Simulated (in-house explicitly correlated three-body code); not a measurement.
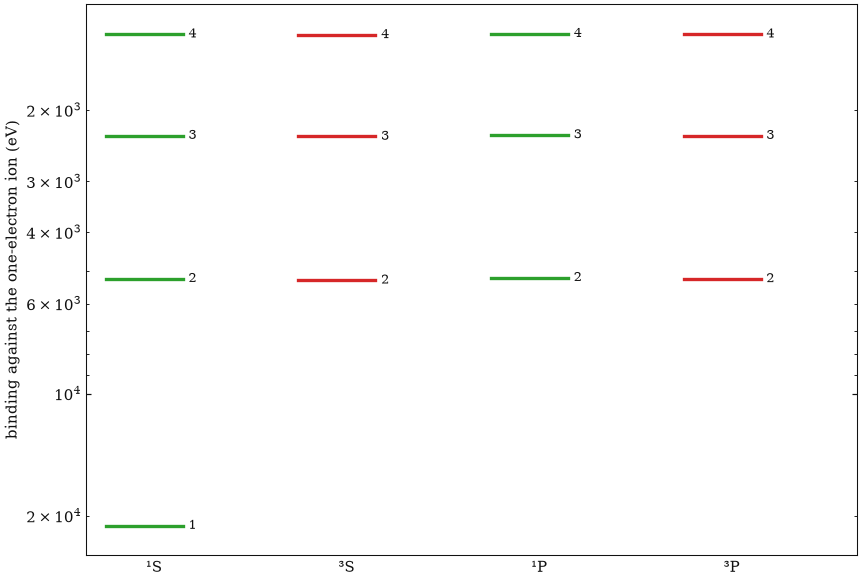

Two electrons around a point charge Z = 40.058. Computed variationally in 260 exponentially correlated functions with an in-house code, non-relativistic, converged to about 10⁻⁸ of the energy. The plot shows the bound S and P states that converged, by term and principal number n, on a logarithmic scale of binding.

Q: Describe the level scheme.

A: The ground state is bound by 21.16 keV. The n = 2 states drawn run, from the deepest, 2 ³S (5255 eV), 2 ³P (5214 eV), 2 ¹S (5208 eV), 2 ¹P (5179 eV). Exchange puts 2 ³S below 2 ¹S by 46.0 eV and 2 ³P below 2 ¹P by 35.0 eV. Quantum defects n − (Z − 1)/√(2 E(binding)): 2 ³S 0.013, 2 ³P 0.005, 2 ¹S 0.004, 2 ¹P −0.002.

Time and hardware: the run behind this took 20 s on one thread of AMD EPYC 9R14 (Zen 4). The host was shared with other jobs, which can slow a run.
